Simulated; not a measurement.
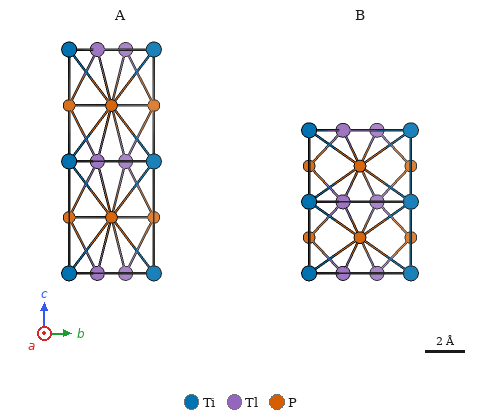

Two geometries of a crystal of TiTl₂P₃ (built on the ScCo3B2 type) (coarse preliminary run), drawn at one scale. One is the start of a relaxation, the other its converged end. A ball-and-stick model of the cell of the calculation, repeated 1 × 1 × 2 with one cell outlined, seen along the a axis.

Computed with DFT PBE, scalar-relativistic, plane waves, PAW. (plane-wave cutoff 420 eV; k-point mesh 3 × 3 × 4; occupations gaussian; smearing width 0.1 eV; no spin polarisation; cell and atoms relaxed; force threshold 0.04 eV/Å; at most 70 steps)

Which one is relaxed?

Structure A is the relaxed one. Case: ScCo3B2 type (P6/mmm, No. 191). After 14 accepted moves (17 points after the start) the energy has fallen by 3.824 eV per cell of the calculation. All forces vanish by symmetry, so only the cell relaxes. The pressure goes from 13.64 to −0.16 GPa. The line search rejected the trial step at point 9 of the run. The SCF was repeated twice at an unchanged geometry on a basis and grid sized afresh for the cell, which shifted the energy by 0.763 eV per cell of the calculation at most. The atoms keep their places relative to the cell (all moves are under 0.005 Å). The volume changes by +8.5 %, with a = b 6.142 → 5.115 Å (−16.7 %), c 3.740 → 5.851 Å (+56.4 %). Near-neighbour distances that change, for instance: Ti–Ti 3.740 → 5.851 Å, P–Tl 2.577 → 3.277 Å, Ti–Tl 3.546 → 2.953 Å, Tl–Tl 3.546 → 2.953 Å. The space group stays P6/mmm (No. 191).

Limits of the set-up: the k-point mesh is coarse for a cell with partly filled bands.

The PBE cell relaxation behind this (6 atoms in its input) took 49 s of wall time on one thread of Intel Xeon Platinum 8259CL (Skylake/Cascade Lake), with a peak memory of 0.47 GiB. Command: `dft run input.yaml --threads 1 --pin off --max-ram 2560MiB --backend cpu --events-out ev --progress --plain --runs-dir out`. The host was shared, so the time is rough. The program was a development build.
